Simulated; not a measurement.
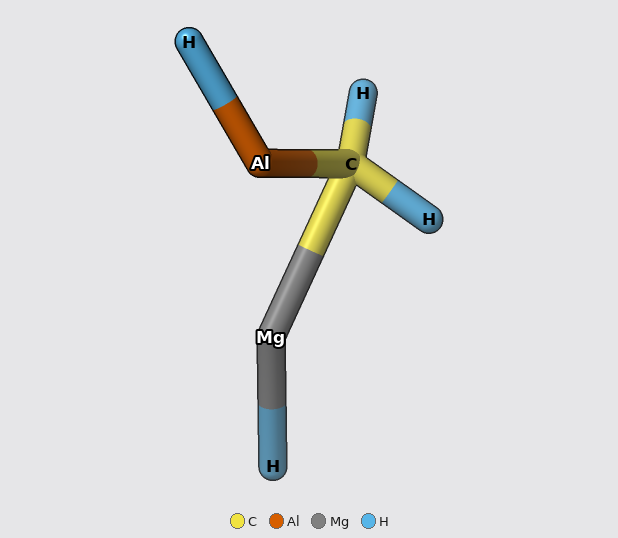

State: charge −1, singlet. The geometry was computed by an optimisation with PBE0-D4/def2-TZVPD. No frequency run is at hand to confirm it as a minimum. Properties computed with RKS PBE0-D4/def2-TZVPPD.

Question: Estimate the HOMO energy (Kohn–Sham orbital).

Answer: −0.25 eV.

Question: Give the dispersion correction at this level.

Answer: −12.5 kJ/mol.

Time and hardware: the PBE0-D4/def2-TZVPPD run behind this (7 atoms in its input) took 2.5 s on 2 threads of Arm Neoverse V2. The host was shared with other jobs. The program was a development build.
